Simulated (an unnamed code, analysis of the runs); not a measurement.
# linear Sb chain: one bond drawn out, part 4 of 4

Aim: how does the conductance of a linear Sb chain fall as one bond is opened?

unnamed code; DFT LDA, plane waves, PAW; relaxation of a chain's period (the session's first sound run).

So far, conductance of the junction (G₀): step 4 (transmission, stretch of the bond -0.2 Å) 2.94; step 8 (stretch of the bond 1.2 Å) 0.940; step 9 (stretch of the bond 1.8 Å) 0.291; step 11 (stretch of the bond 2.5 Å) 0.0632; step 12 (stretch of the bond 3.3 Å) 0.00998.

## (13) Transmission between the leads, stretch of the bond 4.2 Å

Level of this step: DFT LDA, plane waves, PAW; transmission of a junction in a chain (unnamed code).

The bond is now opened by 4.2 Å, the other bonds kept.

The cell differs from the one that the last finished run ended in (c 35.150 → 36.050 Å).

input.yaml

```yaml
crystal:
  lattice:
    - [7.5, 0.0, 0.0]
    - [0.0, 7.5, 0.0]
    - [0.0, 0.0, 36.0502781646]
  atoms:
    - { symbol: Sb, position: [0.5, 0.5, 0.0] }
    - { symbol: Sb, position: [0.5, 0.5, 0.07362467] }
    - { symbol: Sb, position: [0.5, 0.5, 0.147249341] }
    - { symbol: Sb, position: [0.5, 0.5, 0.220874011] }
    - { symbol: Sb, position: [0.5, 0.5, 0.294498682] }
    - { symbol: Sb, position: [0.5, 0.5, 0.368123352] }
    - { symbol: Sb, position: [0.5, 0.5, 0.558251978] }
    - { symbol: Sb, position: [0.5, 0.5, 0.631876648] }
    - { symbol: Sb, position: [0.5, 0.5, 0.705501318] }
    - { symbol: Sb, position: [0.5, 0.5, 0.779125989] }
    - { symbol: Sb, position: [0.5, 0.5, 0.852750659] }
    - { symbol: Sb, position: [0.5, 0.5, 0.92637533] }
kpoints:
  mp_grid: { grid: [1, 1, 4] }
scf:
  occupations: { method: fermi_dirac, width: 0.05 }
hamiltonian:
  xc: lda
output:
  transmission:
    e_range: [-2, 2]
    de: 0.035
    kmesh: [1, 1]
    reduced_basis: true
    leads: [[11, 0]]
  dos: { projected: true, e_range: [-4, 3] }
  write_potential: true
  write_density: true
  volumetric_format: npy
```

Run with:

```console
dft run input.yaml --threads 4 --pin off --max-ram 8192MiB --backend cpu --events-out ev --progress --plain --runs-dir out
```

Numbers of over 12 decimals in the logs are rounded to 6 here.

The program printed:

```text
[...]
Crystal: 12 atoms, lattice volume = 2027.828 Å³
Basis set: ecut = 420 eV, 39705 PW (Γ)
Bands: 108, of which v1, the nominal top of the filled ones, is band 90 counted from 1 (89 counted from 0)
Symmetry: 16 space group operations
[...]
k-points: 3 of 4
[...]
basis      : 497 plane waves across, 46 finite elements along
  points     : 1, standing for a mesh of 1 x 1
[...]
filled         : 50.8 meV over the level at which it is neutral
    channels       : 3.000000e0 a spin
[...]
junction   : crystal 0 to crystal 0, -0.63 to 32.77 Å
    transmission   : 1.190610e-3 a spin
[...]
conductance    : 1.6461e11 S/m² at 300 K (1.6469e11 on every other energy)
[...]
resistance     : 6.0726e0 Ω µm² beyond half of each lead's own
[key lines of the parts left out:]
SCF converged after 9 iterations
Free energy (F): -76010.969572 eV
Fermi energy:    -2.366110 eV
```

Wall time 43 s (4 threads of Intel Xeon Platinum 8375C at 2.90GHz (Ice Lake), shared host); peak memory 3.3 GiB.

The conductance is 0.00120 G₀, with 3 channels a spin open in the lead. The conductance is 0.12 times that of the last run that gave one. The lead's Hamiltonian steps by 108.7 meV, which the program calls too much for a lead. The largest term of the program's error estimate is 20 %.

## (14) The series together

Times are for 4 threads of Intel Xeon Platinum 8375C at 2.90GHz (Ice Lake), shared host. The series side by side:

| no. | stretch of the bond (Å) | conductance at 300 K (G₀) | time | memory (GiB) |
| --- | --- | --- | --- | --- |
| 1 | -0.2 | 2.937 | 41 s | 2.9 |
| 2 | 0.3 | 2.813 | 48 s | 3.0 |
| 3 | 0.7 | 2.022 | 48 s | 3.0 |
| 4 | 1.2 | 0.9402 | 44 s | 3.1 |
| 5 | 1.8 | 0.2909 | 45 s | 3.1 |
| 6 | 2.5 | 0.06324 | 43 s | 3.2 |
| 7 | 3.3 | 0.009976 | 43 s | 3.2 |
| 8 | 4.2 | 0.001195 | 43 s | 3.3 |

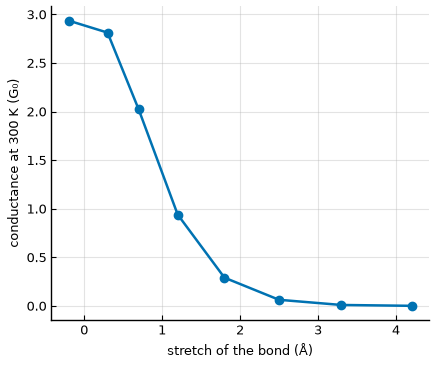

The series as plots.

The runs together. Table of transmission by energy, zero at the Fermi level:

| energy (eV) | -0.2 | 0.3 | 1.2 | 1.8 | 3.3 | 4.2 |
| --- | --- | --- | --- | --- | --- | --- |
| -2.000 | 0.975 | 0.932 | 0.292 | 0.0785 | 0.00164 | 1.4e-4 |
| -1.510 | 2.52 | 2.01 | 0.382 | 0.106 | 0.00255 | 2.4e-4 |
| -0.985 | 2.75 | 2.42 | 0.510 | 0.147 | 0.00408 | 4.2e-4 |
| -0.495 | 2.87 | 2.62 | 0.605 | 0.184 | 0.00608 | 6.9e-4 |
| -0.005 | 2.94 | 2.81 | 0.942 | 0.291 | 0.00996 | 0.00119 |
| 0.100 | 2.94 | 2.81 | 0.963 | 0.301 | 0.0106 | 0.00130 |
| 0.485 | 2.91 | 2.75 | 0.862 | 0.283 | 0.0125 | 0.00173 |
| 1.010 | 2.89 | 2.72 | 0.859 | 0.310 | 0.0179 | 0.00286 |
| 1.500 | 2.88 | 2.68 | 0.844 | 0.333 | 0.0260 | 0.00491 |

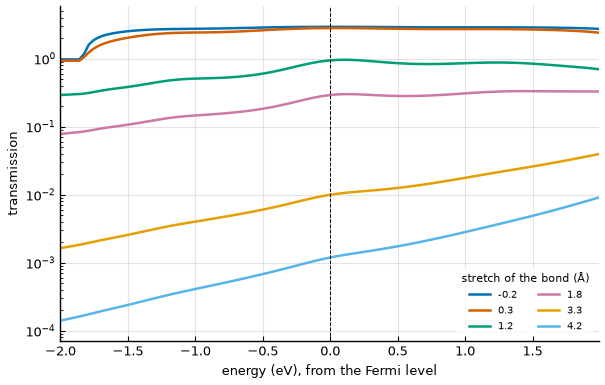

Transmission against energy.

## (15) Fit

This step: exponential fit of the tunnelling conductance (analysis of the runs above).

A straight line through the logarithm tests for exponential decay.

Table of conductance of the junction by stretch of one bond:

| stretch of one bond (Å) | conductance of the junction (G₀) |
| --- | --- |
| 1.800 | 0.291 |
| 2.500 | 0.0632 |
| 3.300 | 0.00998 |
| 4.200 | 0.00120 |

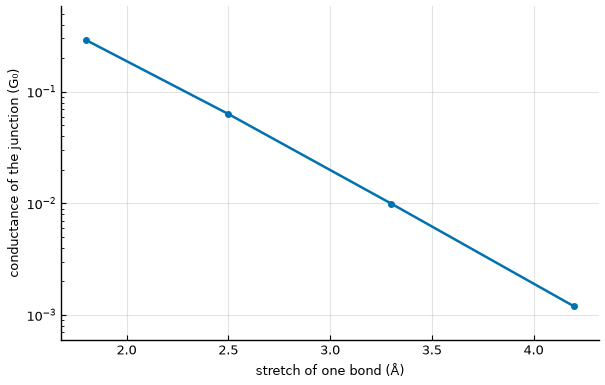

Conductance of the junction against stretch of one bond.

Least-squares line through the logarithm of the conductance of the junction (ln values against stretch of one bond). The fit:

| slope | intercept | r.m.s. residual | points |
| --- | --- | --- | --- |
| -2.294 | 2.933 | 0.03474 | 4 |

By hand, from the two widest gaps: β = ln(0.00998 / 0.00120) / 0.9 Å = 2.36 per Å. With G ∝ exp(−2κd), κ = 1.179 Å⁻¹, and a flat barrier of ħ²κ²/2m = 3.81 eV·Å² × κ² = 5.29 eV would give it.

## (16) A repeat with changed settings: output.transmission.reduced_basis = false

This step: DFT LDA, plane waves, PAW; transmission of a junction in a chain; changed: output.transmission.reduced_basis = false (unnamed code).

The atoms of the transmission run (1.2 Å) are kept and the input is varied, to see whether the result depends on it.

input.yaml

```yaml
crystal:
  lattice:
    - [7.5, 0.0, 0.0]
    - [0.0, 7.5, 0.0]
    - [0.0, 0.0, 33.0502781646]
  atoms:
    - { symbol: Sb, position: [0.5, 0.5, 0.0] }
    - { symbol: Sb, position: [0.5, 0.5, 0.08030764] }
    - { symbol: Sb, position: [0.5, 0.5, 0.16061528] }
    - { symbol: Sb, position: [0.5, 0.5, 0.240922921] }
    - { symbol: Sb, position: [0.5, 0.5, 0.321230561] }
    - { symbol: Sb, position: [0.5, 0.5, 0.401538201] }
    - { symbol: Sb, position: [0.5, 0.5, 0.518154159] }
    - { symbol: Sb, position: [0.5, 0.5, 0.598461799] }
    - { symbol: Sb, position: [0.5, 0.5, 0.678769439] }
    - { symbol: Sb, position: [0.5, 0.5, 0.759077079] }
    - { symbol: Sb, position: [0.5, 0.5, 0.83938472] }
    - { symbol: Sb, position: [0.5, 0.5, 0.91969236] }
kpoints:
  mp_grid: { grid: [1, 1, 4] }
scf:
  occupations: { method: fermi_dirac, width: 0.05 }
hamiltonian:
  xc: lda
output:
  transmission:
    e_range: [-2, 2]
    de: 0.035
    kmesh: [1, 1]
    reduced_basis: false
    leads: [[11, 0]]
  dos: { projected: true, e_range: [-4, 3] }
  write_potential: true
  write_density: true
  volumetric_format: npy
```

The program printed:

```text
[...]
Crystal: 12 atoms, lattice volume = 1859.078 Å³
Basis set: ecut = 420 eV, 36359 PW (Γ)
Bands: 108, of which v1, the nominal top of the filled ones, is band 90 counted from 1 (89 counted from 0)
Symmetry: 16 space group operations
[...]
k-points: 3 of 4
[...]
SCF iter   1: F=—  HF=-76011.390510 eV  |F-HF|=—  |Δ(HF+E_count)|=         —  Δρ=4.19e-3  dr2=1.02e0  ethr=1.77e-3  ⟨swp⟩=6.7  Hψ=1213  notcnv=0  defer=5
[...]
SCF iter   9: F=-76011.266568 eV  HF=-76011.266568 eV  |F-HF|=8.67e-9  |Δ(HF+E_count)|=   5.37e-9  Δρ=6.53e-7  dr2=1.86e-8  ethr=5.56e-11  ⟨swp⟩=13.7  Hψ=1022  notcnv=0
SCF 1 converged in 9 iterations: F = -76011.266568 eV  dr2 = 1.86e-8
[...]
transmission: 12 of 42 steps passed
transmission: 20 of 42 steps passed
[...]
transmission: 42 of 42 steps passed
[...]
SCF converged after 9 iterations
Free energy (F): -76011.266568 eV
[...]
Internal energy: -76011.184998 eV  (E = F + TS)
E sigma→0 (E₀):  -76011.225783 eV
Entropy (-TS):   -0.081571 eV (-6.798 meV/atom)
Fermi energy:    -2.224621 eV
[...]
--- Band table (eV) ---
  k-point 0: bands = [... 86 lower, -2.7342, -2.7342, -2.4120, -2.4120, -2.2837, -1.8470, -1.8470, -1.4929, ... 14 higher]
  k-point 1: bands = [... 86 lower, -2.7791, -2.7791, -2.3505, -2.3505, -2.0072, -1.9226, -1.9226, -1.4165, ... 14 higher]
  k-point 2: bands = [... 86 lower, -2.8205, -2.8205, -2.2824, -2.2824, -2.0000, -2.0000, -1.7196, -1.3400, ... 14 higher]
--- Transmission ---
  basis      : 497 plane waves across, 42 finite elements along
  points     : 1, standing for a mesh of 1 x 1
[...]
filled         : 0.6 meV under the level at which it is neutral
    channels       : 3.000000e0 a spin
[...]
junction   : crystal 0 to crystal 0, -0.63 to 29.77 Å
    transmission   : 9.422057e-1 a spin
    conductance    : 1.2951e14 S/m² at 300 K (1.2951e14 on every other energy)
[...]
resistance     : 5.3015e-3 Ω µm² beyond half of each lead's own
```

Run time: 3.8 min. Hardware: 4 threads; peak memory 3.8 GiB.

Numbers from this step:

| Item | Value |
| --- | --- |
| energy at zero smearing | -76011.2258 eV |
| transmission at the energy nearest the Fermi level, one spin | 0.9422 |
| step of the lead's Hamiltonian | 83.1 meV |
| conductance of the junction | 0.9402 G₀ |

The transmission, one spin by energy, zero at the Fermi level:

| energy (eV) | transmission, one spin |
| --- | --- |
| -2.000 | 0.292 |
| -1.790 | 0.314 |
| -1.615 | 0.359 |
| -1.405 | 0.410 |
| -1.195 | 0.477 |
| -0.985 | 0.510 |
| -0.810 | 0.523 |
| -0.600 | 0.564 |
| -0.390 | 0.664 |
| -0.215 | 0.799 |
| -0.005 | 0.942 |
| 0.100 | 0.963 |
| 0.205 | 0.949 |
| 0.415 | 0.882 |
| 0.590 | 0.842 |
| 0.800 | 0.836 |
| 1.010 | 0.859 |
| 1.185 | 0.877 |
| 1.395 | 0.865 |
| 1.605 | 0.816 |
| 1.815 | 0.756 |

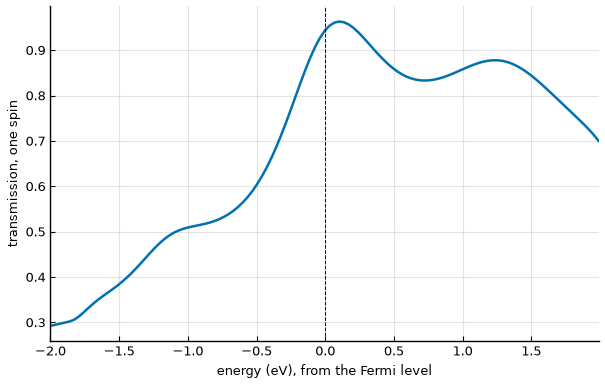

Transmission, one spin, plotted against energy.

It took 3.8 min against 44 s for the run it varies, and the conductance is 0.940 G₀ against 0.940 G₀.

The transmission at the energy nearest the Fermi level, one spin, channels at the energy nearest the Fermi level, one spin, step of the lead's Hamiltonian and conductance of the lead as this run defines it stay within 0.2 % plus 0.001 of the run it varies.

## (17) The same system on other settings: scf.mixing.preconditioner = "none" and accuracy = "high"

This step: DFT LDA, plane waves, PAW; transmission of a junction in a chain; changed: scf.mixing.preconditioner = "none", accuracy = "high" (unnamed code).

The atoms of the transmission run (1.2 Å) are kept and the input is varied, to see whether the result depends on it.

input.yaml: that of step 16 with these lines changed.

```diff
@@ -22,2 +22,3 @@
   occupations: { method: fermi_dirac, width: 0.05 }
+  mixing: { preconditioner: none }
 hamiltonian:
@@ -29,3 +30,3 @@
     kmesh: [1, 1]
-    reduced_basis: false
+    reduced_basis: true
     leads: [[11, 0]]
@@ -35 +36,2 @@
   volumetric_format: npy
+accuracy: high
```

The program printed:

```text
[...]
Crystal: 12 atoms, lattice volume = 1859.078 Å³
Basis set: ecut = 420 eV, 36359 PW (Γ)
Bands: 108, of which v1, the nominal top of the filled ones, is band 90 counted from 1 (89 counted from 0)
Symmetry: 16 space group operations
[...]
k-points: 3 of 4
[...]
SCF iter   1: F=—  HF=-76011.390516 eV  |F-HF|=—  |Δ(HF+E_count)|=         —  Δρ=4.19e-3  dr2=1.02e0  ethr=1.77e-3  ⟨swp⟩=6.7  Hψ=1213  notcnv=0  defer=5
[...]
SCF iter  18: F=-76011.266570 eV  HF=-76011.266570 eV  |F-HF|=1.80e-9  |Δ(HF+E_count)|=   5.57e-9  Δρ=6.98e-7  dr2=7.51e-9  ethr=5.56e-11  ⟨swp⟩=1.0  Hψ=685  notcnv=0
SCF 1 converged in 18 iterations: F = -76011.266570 eV  dr2 = 7.51e-9
[...]
transmission: 42 of 252 steps passed
transmission: 84 of 252 steps passed
[...]
transmission: 252 of 252 steps passed
[...]
SCF converged after 18 iterations
Free energy (F): -76011.266570 eV
[...]
Internal energy: -76011.184999 eV  (E = F + TS)
E sigma→0 (E₀):  -76011.225784 eV
Entropy (-TS):   -0.081571 eV (-6.798 meV/atom)
Fermi energy:    -2.224614 eV
[...]
--- Band table (eV) ---
  k-point 0: bands = [... 86 lower, -2.7342, -2.7342, -2.4120, -2.4120, -2.2837, -1.8470, -1.8470, -1.4929, ... 14 higher]
  k-point 1: bands = [... 86 lower, -2.7791, -2.7791, -2.3505, -2.3505, -2.0071, -1.9226, -1.9226, -1.4165, ... 14 higher]
  k-point 2: bands = [... 86 lower, -2.8205, -2.8205, -2.2824, -2.2824, -2.0000, -2.0000, -1.7196, -1.3400, ... 14 higher]
--- Transmission ---
  basis      : 497 plane waves across, 42 finite elements along
  points     : 1, standing for a mesh of 1 x 1
[...]
filled         : 0.6 meV under the level at which it is neutral
    channels       : 3.000000e0 a spin
[...]
junction   : crystal 0 to crystal 0, -0.63 to 29.77 Å
    transmission   : 9.422193e-1 a spin
[...]
conductance    : 1.2951e14 S/m² at 300 K (1.2951e14 on every other energy)
[...]
resistance     : 5.3014e-3 Ω µm² beyond half of each lead's own
```

It took 40 s on 4 threads; peak memory 3.1 GiB; 2.4 min of CPU time.

The transmission, one spin by energy, zero at the Fermi level:

| energy (eV) | transmission, one spin |
| --- | --- |
| -2.0000 | 0.292 |
| -1.7550 | 0.323 |
| -1.5100 | 0.382 |
| -1.2650 | 0.456 |
| -0.9850 | 0.510 |
| -0.7400 | 0.532 |
| -0.4950 | 0.605 |
| -0.2500 | 0.769 |
| -0.0050 | 0.942 |
| 0.1000 | 0.963 |
| 0.2400 | 0.940 |
| 0.4850 | 0.862 |
| 0.7650 | 0.834 |
| 1.0100 | 0.859 |
| 1.2550 | 0.878 |
| 1.5000 | 0.844 |
| 1.7450 | 0.776 |

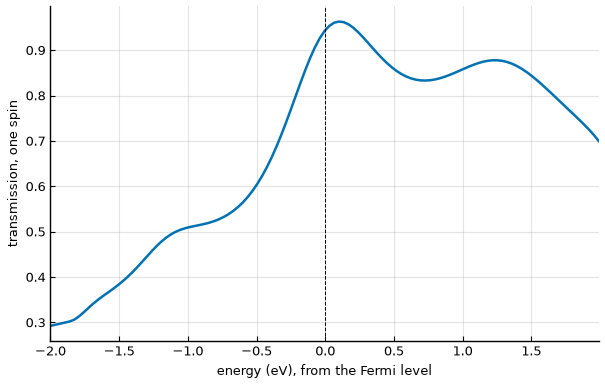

Transmission, one spin, plotted against energy.

It took 40 s against 44 s for the run it varies, and the conductance is 0.940 G₀ against 0.940 G₀.

The transmission at the energy nearest the Fermi level, one spin, channels at the energy nearest the Fermi level, one spin, step of the lead's Hamiltonian and conductance of the lead as this run defines it stay within 0.2 % plus 0.001 of the run it varies.

## (18) Outcome

```
conductance, bond stretched by -0.2 Å      : 2.94 G₀
conductance, bond stretched by 0.3 Å       : 2.81 G₀
conductance, bond stretched by 0.7 Å       : 2.02 G₀
conductance, bond stretched by 1.2 Å       : 0.940 G₀
conductance, bond stretched by 1.8 Å       : 0.291 G₀
conductance, bond stretched by 2.5 Å       : 0.0632 G₀
conductance, bond stretched by 3.3 Å       : 0.00998 G₀
conductance, bond stretched by 4.2 Å       : 0.00120 G₀
mean slope of −ln G over the 4 widest gaps : 2.29 per Å, one decade in 1.00 Å
```

**Reading.** The conductance falls from 2.94 G₀ to 0.00120 G₀ as the bond goes from -0.2 to 4.2 Å of stretch. If the last points tunnel through a flat barrier, the slope of 2.29 per Å, fitted over the 4 widest gaps, answers to an apparent barrier of 5.0 eV; this is no work function, since the chain's confinement and orbital character enter. The other bonds were kept at the relaxed length, so the jump to contact of a real chain is absent. Transport is coherent and elastic here: the atoms are frozen, so scattering by vibrations plays no part. Spin-orbit coupling is left out, which matters for the bands of heavy atoms. In 9 runs the program finds the step of the lead's Hamiltonian too large, so longer leads may change the transmission. One term of the program's error estimate for a conductance, of a junction or of the perfect wire, reaches 20 % in this session. The lead's cell of one atom keeps the chain straight and evenly spaced; a zigzag or dimerised form may lie lower.

[Logs are printed without paths, hosts, clocks, repeated set-up lines and the standing remarks that a program may print on its own settings, such as how far it seeks lower states.]

[Hosts, paths, dates, database ids (printed as entryN), source tags and the programs' standing remarks are cut or masked in the printed files.]
